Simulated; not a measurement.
**Single-point calculation of W**

System: W (Im-3m, 1 atom in the cell).
Method: DFT PBEsol, scalar-relativistic, plane waves, PAW, no spin polarisation.

It belongs to a series of runs on one base structure; here: volume 15.554 Å³/atom.

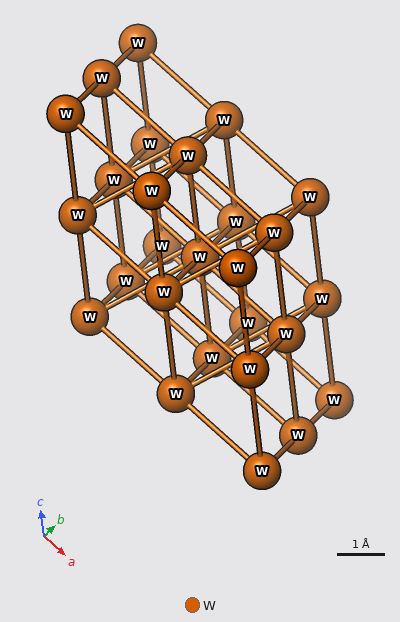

**Figure 1.** The structure (ball-and-stick view of the cell of the calculation, repeated 2 × 2 × 2, seen slightly off an axis). Near neighbours in the crystal (not all of them lie inside the picture): W has 8 W at 2.72 Å.

**The input**
```yaml
crystal:
  lattice:
    - [-1.572498455, 1.572498455, 1.572498455]
    - [1.572498455, -1.572498455, 1.572498455]
    - [1.572498455, 1.572498455, -1.572498455]
  atoms:
    - { symbol: W, position: [0.0, 0.0, 0.0] }
basis:
  ecutwfc: 420
  ecutrho_ratio: 4
kpoints:
  mp_grid: { grid: [16, 16, 16] }
hamiltonian:
  xc: pbesol
scf:
  occupations: { method: gaussian, width: 0.05 }
output:
  forces: true
  stress: true
  eigenvalues: true
```

Run on 8 threads of Arm Neoverse V2, 128 GiB of memory available, shared host.

Command:
```bash
dft run input.yaml --threads 8 --pin off --max-ram 15360MiB --backend cpu --events-out ev --progress --plain --runs-dir out
```

**Output**
```
Engine: dft, aarch64-unknown-linux-gnu
Pseudopotentials: kind: paw
Pseudopotential: W, paw, valence charge 14, recommended cutoff 420 eV (normal), W.paw
Functional definition: PBEsol
  exchange = pbesol_x
  correlation = pbesol_c
Crystal: 1 atoms, lattice volume = 15.554 Å³
Basis set: ecut = 420 eV, 321 PW (Γ), exchange–correlation on 40×40×40 points (8 copies of the dense FFT grid, shifted against one another)
Bands: 11, of which v1, the nominal top of the filled ones, is band 7 counted from 1 (6 counted from 0)
Symmetry: 48 space group operations
Space group: Im-3m (ITA 229), of the structure as read, at distance tolerance 2.5e-5 Å
k-points: 145 of 4096
Non-local potential: W, projectors of the file, l = 0: 3, l = 1: 2, l = 2: 2, l = 3: 1
PAW form: soft (Blöchl's): semilocal exchange-correlation on the pseudo side does not see the compensation charge
PAW frozen core: W, regenerated for the run's functional, and the local potential with it (the file was generated under x = pbe(κ = 0.804, μ = 0.2195149727645171), c = pbe(β = 0.06672455060314922))
PAW one-centre angular grid: W, 590 points (default); XC on 64 Gauss nodes
Initial density: superposition of atomic densities (neutral atoms: chi_scale 0, normalization atom), corrected by the library's trained network
Initial wavefunctions: pseudopotential atomic-orbital guess
Functional: x = pbesol(κ = 0.804, μ = 0.12345679012345678), c = pbesol(β = 0.046)
SCF iter   1: F=—  HF=-10256.568756 eV  |F-HF|=—  |Δ(HF+E_count)|=         —  Δρ=2.00e-3  dr2=1.28e-4  ethr=1.77e-3  ⟨swp⟩=5.1  Hψ=8485  notcnv=0
preconditioner: auto → none  [metal: Δε(μ)=0.007 eV  Ē_g=9.240 eV  σ=0.050 eV  W_gap=0.08  n_scr=0 (ndim 8)  ℏωp=23.1 eV  f_vac=0.000  D(μ)=0.74/eV (n_scr^D=12)]
SCF iter   2: F=—  HF=-10256.568540 eV  |F-HF|=—  |Δ(HF+E_count)|=   2.17e-4  Δρ=1.06e-3  dr2=4.17e-5  ethr=9.16e-7  ⟨swp⟩=2.1  Hψ=3622  notcnv=0
SCF iter   3: F=—  HF=-10256.568586 eV  |F-HF|=—  |Δ(HF+E_count)|=   4.60e-5  Δρ=3.25e-4  dr2=1.45e-5  ethr=2.98e-7  ⟨swp⟩=2.0  Hψ=2457  notcnv=0
SCF iter   4: F=—  HF=-10256.568579 eV  |F-HF|=—  |Δ(HF+E_count)|=   6.42e-6  Δρ=1.06e-4  dr2=1.44e-6  ethr=1.04e-7  ⟨swp⟩=3.0  Hψ=2549  notcnv=0
iter 5 did not close the SCF: its close was put off for the readings that it lacked (scf_convergence_deferred on its scf_iter line)
SCF iter   5: F=-10256.568578 eV  HF=-10256.568578 eV  |F-HF|=5.73e-8  |Δ(HF+E_count)|=   6.76e-7  Δρ=2.48e-5  dr2=6.82e-8  ethr=1.03e-8  ⟨swp⟩=2.2  Hψ=2374  notcnv=0
SCF iter   6: F=-10256.568578 eV  HF=-10256.568578 eV  |F-HF|=8.66e-10  |Δ(HF+E_count)|=   3.16e-8  Δρ=2.92e-6  dr2=1.02e-9  ethr=4.87e-10  ⟨swp⟩=2.6  Hψ=5852  notcnv=0
SCF 1 converged in 6 iterations: F = -10256.568578 eV  dr2 = 1.02e-9
  greatest PAW one-centre occupation: 1.000 electrons in one spin orbital (limit 2), on the W atom at site 0 (counted from 0), in its partial waves of l = 0
```

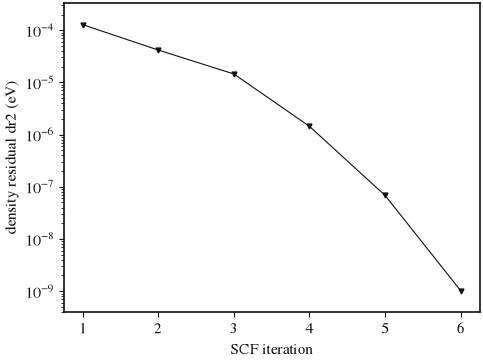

**Figure 2.** Convergence of the self-consistent field: density residual dr2 against the SCF iteration. The residual falls at every step.

```
SCF converged after 6 iterations
Free energy (F): -10256.568578 eV
Harris-Foulkes:  -10256.568578 eV  (|F-HF|=8.66e-10)
Internal energy: -10256.567649 eV  (E = F + TS)
E sigma→0 (E₀):  -10256.568114 eV
Entropy (-TS):   -0.000930 eV (-0.930 meV/atom)
Fermi energy:    22.974987 eV
--- Per-component energies (eV) ---
  E_band       = -76.905659
  E_kinetic    = 451.200572
  E_local      = -587.993220  (includes V_loc(G=0)·N_el)
  E_nonlocal   = 3.100569
  E_hartree    = 211.553305
  E_xc         = -265.594112
  E_vxc        = -239.119221  (∫ρ·V_xc dr)
  E_paw        = -8436.126497  (= ΣΔE_a)
  E_vpaw       = -127.201798  (= ΣTr[D̂ρ^β])
  E_aug_tail   = -0.000057  (compensation charges beyond the density's cutoff)
  E_ewald      = -1632.930000
  E_core_change = 0.221792  (= ΣΔE_core)
  E_smearing   = -0.000930  (= −TS)
  E_closure    = 0.000000  (closes the sum)
  Σ components = -10256.568578   (vs F -10256.568578, Δ=0.00e0)
--- Forces (eV/Å), atoms counted from 1 ---
  atom   1  W      0.00000000    -0.00000000     0.00000000
  max |Σ_I F_I| component: 9.04e-32 eV/Å
--- Stress (GPa, compression-positive) ---
        2.547056       0.000000       0.000000
        0.000000       2.547056      -0.000000
       -0.000000      -0.000000       2.547056
  P = ⅓ Tr σ = 2.5471 GPa (25.471 kbar)
--- Band table (eV; the first three rows and the last of 145) ---
  k-point 0: bands = ["-51.1165", "-14.6773", "-14.6773", "-14.6773", "13.1913", "21.6626", "21.6626", "21.6626", "25.2085", "25.2085", "37.5032"]
  k-point 1: bands = ["-51.1109", "-14.7344", "-14.6950", "-14.6776", "13.3856", "21.5444", "21.6363", "21.8512", "25.0189", "25.2104", "37.6690"]
  k-point 2: bands = ["-51.0951", "-14.8948", "-14.7451", "-14.6785", "13.9397", "21.2245", "21.5145", "22.4088", "24.6529", "25.2276", "38.0633"]
  k-point 144: bands = ["-50.8598", "-15.6407", "-15.6407", "-15.6407", "16.9296", "16.9296", "28.2475", "28.2475", "28.2475", "31.3424", "31.3424"]
```

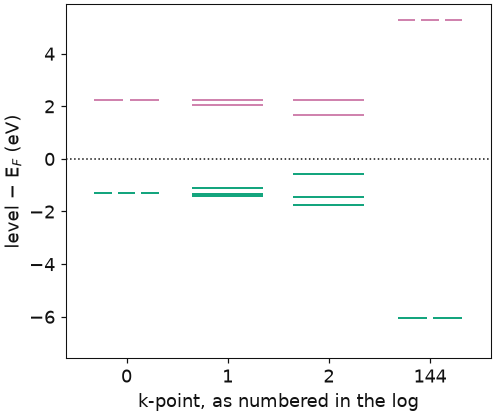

**Figure 3.** Kohn–Sham levels near the Fermi level (dotted) at the few k-points that the log prints; levels within 0.02 eV of each other stand side by side. The system is metallic on the full mesh.

**Summary**

- outcome: converged
- space group (tolerance 0.01 Å): Im-3m (229)
- electrons treated: 14
- free energy: −10256.5686 eV
- Fermi energy: 22.975 eV
- gap on the k-point mesh: none (metallic)
- pressure: 2.55 GPa
- largest force (length of the vector): under 0.001 eV/Å
- peak memory: 0.28 GiB

**Notes**

Spin–orbit coupling is left out, which matters for W.

Cost: the PBEsol single point behind this took 0.47 s (wall time) on 8 threads of Arm Neoverse V2. The machine was shared, so the time is rough. The program was a development build.
